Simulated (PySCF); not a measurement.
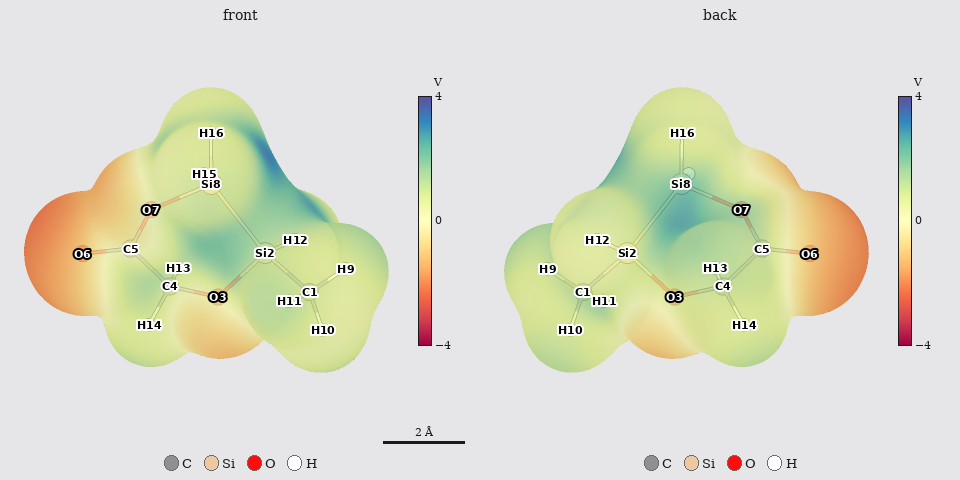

Figure 1: C$_{3}$H$_{8}$O$_{3}$Si$_{2}$. The electrostatic potential painted on the density surface at 0.004 e/bohr³, seen from the front and from behind; the colour scale runs from red (negative) to blue (positive).

Geometry: GFN2-xTB.

Computed with PBE0/pcSseg-1, SCF density, gas phase, non-relativistic (PySCF).

```xyz
16

C     2.3687   -1.0629    0.3141
Si    0.8363   -0.4267   -0.5927
O    -0.3944   -1.0892    0.2678
C    -1.7415   -0.7566    0.1744
C    -2.1099    0.6762    0.5693
O    -3.1774    0.9215    1.0599
O    -1.2337    1.6252    0.3171
Si    0.2405    1.7962   -0.4366
H     3.2626   -0.7892   -0.2350
H     2.3499   -2.1447    0.3984
H     2.4547   -0.6545    1.3162
H     0.7852   -0.9692   -1.9684
H    -2.1051   -0.8938   -0.8545
H    -2.3055   -1.4291    0.8279
H     0.8934    2.7093    0.4994
H    -0.1315    2.4965   -1.6689
```

Describe the electrostatic potential map.

The most negative region (about −2.2 V) lies over O6, the most positive (about +3.1 V) over Si8. O6 is a likely acceptor of a hydrogen bond.

What dipole moment does the calculation give?

Its dipole moment is 4.70 D.

Timing: the PBE0/pcSseg-1 NMR shielding run behind this (16 atoms in its input) took 71 s of wall time on one thread of Arm Neoverse N1, with a peak memory of 0.84 GiB. The host was shared with other jobs.
